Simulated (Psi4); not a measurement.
**Si2H6 (disilane): M06-L/aug-cc-pVDZ**

Aim: the vertical singlet–triplet gap of Si2H6 (disilane) at M06-L/aug-cc-pVDZ, from 2 runs. 

Program for the calculation: Psi4 1.11.

### Step 1. The system as given

The species is Si2H6 (8 atoms), meant as a singlet with charge 0. SMILES: `[SiH3][SiH3]`. Geometry: relaxed at PBE0-D4/def2-TZVP.

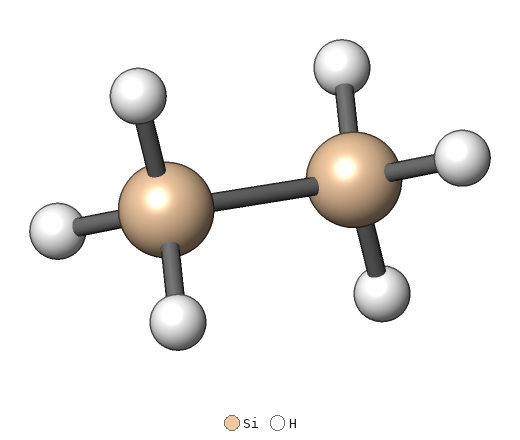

The structure, seen from a chosen angle (silicon light orange, hydrogen white).

### Step 2. Energy and forces at M06-L/aug-cc-pVDZ

calc.dat reads:

```
memory 1600 MB

molecule {
  0 1
  Si
  Si 1 2.338474
  H 1 1.487642 2 110.27517
  H 1 1.487603 3 108.6533 2 -120.97328
  H 1 1.487604 4 108.65663 3 118.054
  H 2 1.487563 1 110.27548 4 179.84798
  H 2 1.487654 6 108.65434 1 120.97376
  H 2 1.48759 6 108.6583 7 118.05217
  symmetry c1
  no_reorient
  no_com
}

set {
  puream true
  e_convergence 1e-09
  d_convergence 1e-08
  scf_type pk
  dft_radial_points 99
  dft_spherical_points 590
}

result, w = gradient("m06-l/aug-cc-pVDZ", return_wfn=True)
```

Command:

```sh
$ psi4 calc.dat calc.out -n 1
```

calc.out (excerpt; [...] marks lines left out):

```text
[...]
  Running in c1 symmetry.
[...]
  Nuclear repulsion =   90.773086010149129
[...]
  Multiplicity = 1
[...]
  Nalpha       = 17
  Nbeta        = 17
[...]
    Number of basis functions: 108
[...]
   @RKS iter   1:  -582.49582584449979   -4.47195e-01   2.89448e-03 ADIIS/DIIS
[...]
   @RKS iter   9:  -582.57155745793682   -7.84439e-12   8.14734e-09 DIIS
[...]
    Orbital Energies [Eh]
    ---------------------
    Doubly Occupied:
       1A    -65.835523     2A    -65.835520     3A     -5.244632
       4A     -5.244595     5A     -3.553735     6A     -3.553341
       7A     -3.553341     8A     -3.553290     9A     -3.553290
      10A     -3.553152    11A     -0.534535    12A     -0.473175
      13A     -0.335628    14A     -0.335620    15A     -0.312038
      16A     -0.312029    17A     -0.271597
[...]
  @RKS Final Energy:  -582.57155745793682
   => Energetics <=
    Nuclear Repulsion Energy =             90.7730860101491288
    One-Electron Energy =                -986.6925961623383046
    Two-Electron Energy =                 357.4132714407405160
    DFT Exchange-Correlation Energy =     -44.0653187464880602
    Empirical Dispersion Energy =           0.0000000000000000
    VV10 Nonlocal Energy =                  0.0000000000000000
    Total Energy =                       -582.5715574579368194
[...]
 Multipole Moments:
 ------------------------------------------------------------------------------------
     Multipole            Electronic (a.u.)      Nuclear  (a.u.)        Total (a.u.)
 ------------------------------------------------------------------------------------
 L = 1.  Multiply by 2.5417464519 to convert [e a0] to [Debye]
 Dipole X            :         -0.0001828            0.0001177           -0.0000651
 Dipole Y            :         -0.0001312            0.0000874           -0.0000438
 Dipole Z            :          0.0000205           -0.0000104            0.0000101
 Magnitude           :                                                    0.0000792
[...]
  -Total Gradient:
     Atom            X                  Y                   Z
    ------   -----------------  -----------------  -----------------
       1       -0.000003951621    -0.000015352100    -0.002652694602
       2       -0.000025736252    -0.000005313852     0.002657285654
       3       -0.000020164356    -0.002008508173     0.000938363638
       4       -0.001736616245     0.001023489946     0.000958966794
       5        0.001750294857     0.000987122988     0.000970840315
       6        0.001748013336    -0.001027580181    -0.000965122618
       7       -0.001736547058    -0.000979502462    -0.000962793890
       8        0.000024720553     0.002024890571    -0.000945046550
[...]
```

Run time: 2 min. Hardware: 1 thread of Intel Xeon Platinum 8259CL at 2.50GHz (Skylake/Cascade Lake), shared host; peak memory 0.69 GiB.

### Step 3. The triplet

h6si2.xyz reads:

```xyz
8
H6Si2
Si    -0.340500     0.490200    -1.004900
Si     0.363500    -0.504400     0.991000
H      0.833900     0.948200    -1.794900
H     -1.112900    -0.483900    -1.821900
H     -1.208000     1.664100    -0.717900
H      1.139000     0.468600     1.806300
H      1.228100    -1.680500     0.704000
H     -0.811000    -0.959200     1.782600
```

job.py reads:

```python
import psi4

psi4.set_memory('1600 MB')
psi4.set_num_threads(1)
psi4.core.set_output_file('h6si2.out', False)

with open('h6si2.xyz') as f:
    atoms = ''.join(f.readlines()[2:])
geom = psi4.geometry('0 3\n' + atoms + 'symmetry c1\nno_reorient\nno_com')

psi4.set_options({
    'basis': 'aug-cc-pVDZ',
    'reference': 'uks',
    'puream': True,
    'e_convergence': 1e-09,
    'd_convergence': 1e-08,
    'scf_type': 'pk',
    'dft_radial_points': 99,
    'dft_spherical_points': 590,
    'maxiter': 100,
})

result = psi4.gradient("m06-l", molecule=geom)
print('gradient / Eh bohr^-1')
print(result.np.round(6))
```

Command:

```sh
$ python job.py
```

h6si2.out (excerpt; [...] marks lines left out):

```text
[...]
  Running in c1 symmetry.
[...]
  Nuclear repulsion =   90.773081159957187
[...]
  Multiplicity = 3
[...]
  Nalpha       = 18
  Nbeta        = 16
[...]
    Number of basis functions: 108
[...]
   @UKS iter   1:  -582.26685103190403   -2.18220e-01   2.50994e-03 DIIS/ADIIS
[...]
   @UKS iter  22:  -582.32897083377452   -1.31649e-10   8.94199e-09 DIIS
[...]
   @S^2 Observed:                2.005912018E+00
[...]
  @UKS Final Energy:  -582.32897083377452
   => Energetics <=
    Nuclear Repulsion Energy =             90.7730811599571865
    One-Electron Energy =                -985.3600894646517645
    Two-Electron Energy =                 356.2773218177255785
    DFT Exchange-Correlation Energy =     -44.0192843468055486
    Empirical Dispersion Energy =           0.0000000000000000
    VV10 Nonlocal Energy =                  0.0000000000000000
    Total Energy =                       -582.3289708337745196
[...]
 Multipole Moments:
 ------------------------------------------------------------------------------------
     Multipole            Electronic (a.u.)      Nuclear  (a.u.)        Total (a.u.)
 ------------------------------------------------------------------------------------
 L = 1.  Multiply by 2.5417464519 to convert [e a0] to [Debye]
 Dipole X            :         -0.7400468            0.7390719           -0.0009749
 Dipole Y            :          0.4567448           -0.4563689            0.0003759
 Dipole Z            :          0.4472213           -0.4467313            0.0004901
 Magnitude           :                                                    0.0011541
[...]
  -Total Gradient:
     Atom            X                  Y                   Z
    ------   -----------------  -----------------  -----------------
       1        0.007851148937    -0.002435904336     0.016926140213
       2       -0.008121724789     0.002542103836    -0.016772715066
       3       -0.009435109904    -0.010942314512     0.006346221944
       4       -0.000874612744     0.008545871159    -0.007507797806
       5        0.003495225766    -0.015495080617    -0.000331065251
       6        0.000907123736    -0.008567595093     0.007479720507
       7       -0.003342242163     0.015469579171     0.000328073324
       8        0.009518673574     0.010882871770    -0.006467539592
[...]
```

Standard output:

```text
gradient / Eh bohr^-1
[[ 0.007851 -0.002436  0.016926]
 [-0.008122  0.002542 -0.016773]
 [-0.009435 -0.010942  0.006346]
 [-0.000875  0.008546 -0.007508]
 [ 0.003495 -0.015495 -0.000331]
 [ 0.000907 -0.008568  0.00748 ]
 [-0.003342  0.01547   0.000328]
 [ 0.009519  0.010883 -0.006468]]
```

Run time: 4.4 min. Hardware: 1 thread of Intel Xeon Platinum 8259CL at 2.50GHz (Skylake/Cascade Lake), shared host; peak memory 0.68 GiB.

### Step 4. What came out

Level: M06-L/aug-cc-pVDZ.

| quantity | value |
| --- | --- |
| singlet: total energy | -582.57156 Eh |
| singlet: dipole moment | 0.00 D |
| singlet: HOMO energy | -7.39 eV |
| singlet: LUMO energy | 0.02 eV |
| singlet: HOMO–LUMO gap | 7.41 eV |
| singlet: largest force on an atom | 0.137 eV/Å |
| triplet: total energy | -582.32897 Eh |
| triplet: dipole moment | 0.00 D |
| triplet: HOMO energy (highest over α and β) | -1.28 eV |
| triplet: ⟨S²⟩ | 2.006 |
| triplet: largest force on an atom | 0.968 eV/Å |
| vertical energy of the triplet above the singlet | 6.601 eV |

What this shows: At this shape the triplet lies 6.60 eV (637 kJ/mol) above the singlet.
